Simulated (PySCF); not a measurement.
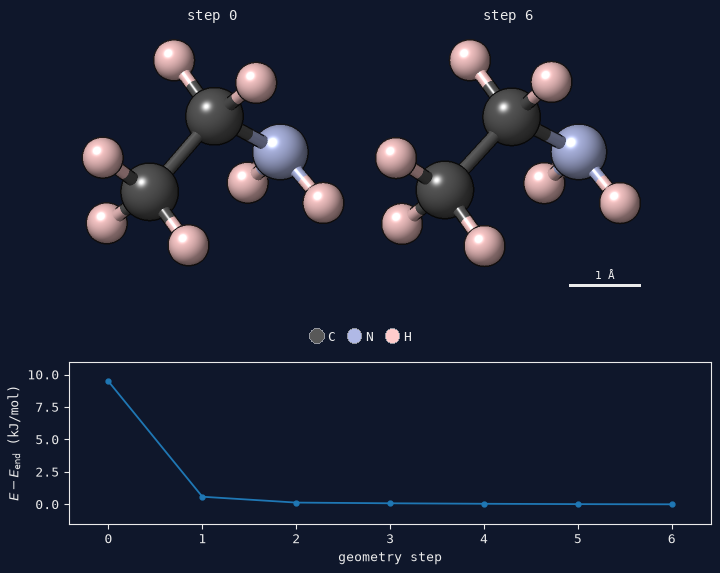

First and last geometry of a relaxation of C₂H₇N, with the history of the run. A ball-and-stick model, seen from a free direction.

The start comes from GFN2-xTB. Its atoms were then displaced at random by about 0.01 Å.

These are results of PySCF 2.14.0, density-fitted response routines, PBE0-D3(BJ)/def2-SVP geometry optimisation, gas phase, not measurements. 

What do the curves and the structures tell?

It converged. Over 6 geometry steps the energy falls by 9.47 kJ/mol. The largest move after the best rigid fit is that of an H atom, 0.046 Å. Largest moves by element: H 0.046 Å, N 0.038 Å, C 0.035 Å. Some distances before and after: C–H 1.072 → 1.103 Å, H–N 0.995 → 1.019 Å, H–N 1.035 → 1.019 Å, C–N 1.437 → 1.449 Å. Bond angles that change, for instance: C–C–H 107.6° → 111.8°, C–C–N 113.4° → 116.0°, H–C–H 110.1° → 107.5°. The run took 8.3 s on 1 thread of Intel(R) Xeon(R) 6975P-C (shared host).
